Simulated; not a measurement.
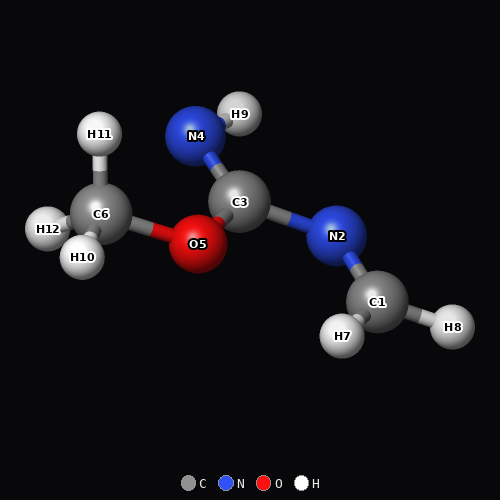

The system is C3H6N2O, SMILES C=NC(=N)OC; the picture shows the reference structure. Coordinates scanned: (1) bond length C1–N2; (2) dihedral H7–C1–N2–C3. Nothing is relaxed (all other coordinates rigid). Grid: 11 × 10 points. Energies are in kJ/mol, from the relaxed molecule at the same level. Energies and slopes of some neighbouring points disagree (a jump in structure or state, or too coarse a mesh). The dihedral twists a double bond; near 90° a spin-restricted reference is unreliable. Method: RHF/def2-SVP.

Its coordinates:

```xyz
12

C    -0.0092   -2.0257   -0.9946
N    -0.7971   -1.5004   -0.1756
C    -0.5587   -0.2000    0.3061
N    -1.3103    0.3643    1.1254
O     0.5304    0.3821   -0.1792
C     0.8420    1.6839    0.2508
H     0.8813   -1.5328   -1.3774
H    -0.2207   -3.0313   -1.3480
H    -2.0738   -0.2424    1.3656
H     1.7566    1.9637   -0.2642
H     0.0414    2.3757   -0.0027
H     0.9951    1.7078    1.3278
```

Range: bond length C1–N2 from 1.052 to 1.628 Å; dihedral H7–C1–N2–C3 from −180 to 144°.

Q: What landscape does the calculation give?

A: The lowest grid point is at bond length C1–N2 = 1.224 Å, dihedral H7–C1–N2–C3 = 0°, 3.5 kJ/mol from the relaxed molecule at the same level. Some other grid points that lie below all their computed neighbours, which need not make them true minima: bond length C1–N2 = 1.224 Å, dihedral H7–C1–N2–C3 = −180° (4.1 kJ/mol higher). The highest grid point, bond length C1–N2 = 1.052 Å, dihedral H7–C1–N2–C3 = −108°, lies 435 kJ/mol above the lowest.

```tsv
dihedral H7–C1–N2–C3 ↓, bond length C1–N2 →	1.052	1.109	1.167	1.224	1.282	1.340	1.397	1.455	1.512	1.570	1.628
144	315	174	94	60	58	80	118	167	223	283	345
108	439	297	215	178	173	191	224	268	318	371	424
72	438	296	214	177	171	189	222	266	315	369	422
36	311	171	91	57	55	77	114	164	219	279	342
0	254	115	36	3	4	27	67	119	177	240	305
−36	311	171	91	57	55	77	114	163	219	279	341
−72	438	296	214	177	171	189	222	266	315	368	422
−108	439	297	215	179	173	191	224	268	318	371	424
−144	315	174	94	60	59	80	118	167	223	283	346
−180	259	119	40	8	8	32	71	123	181	244	309
```

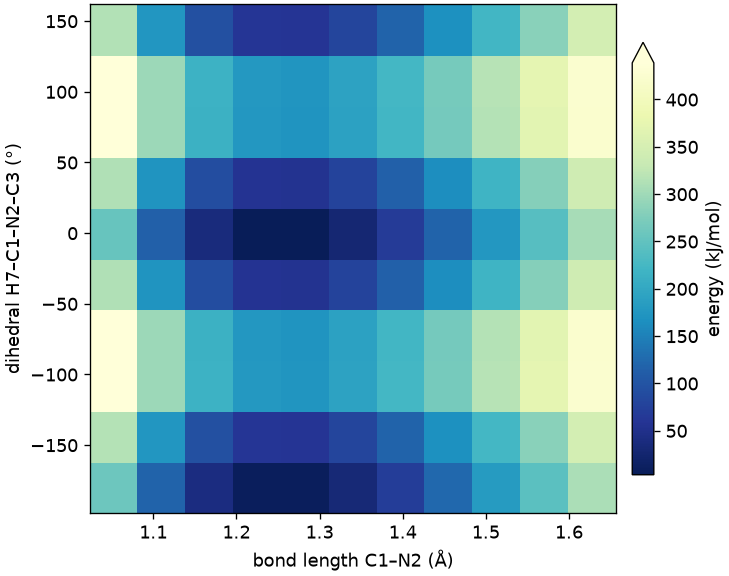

Drawn: one coloured cell a grid point, one colour for all values above the top of the scale.

The whole map (110 points run) took 9 min on 1 thread of Intel(R) Xeon(R) Platinum 8259CL CPU @ 2.50GHz (Skylake/Cascade Lake), on a shared host.
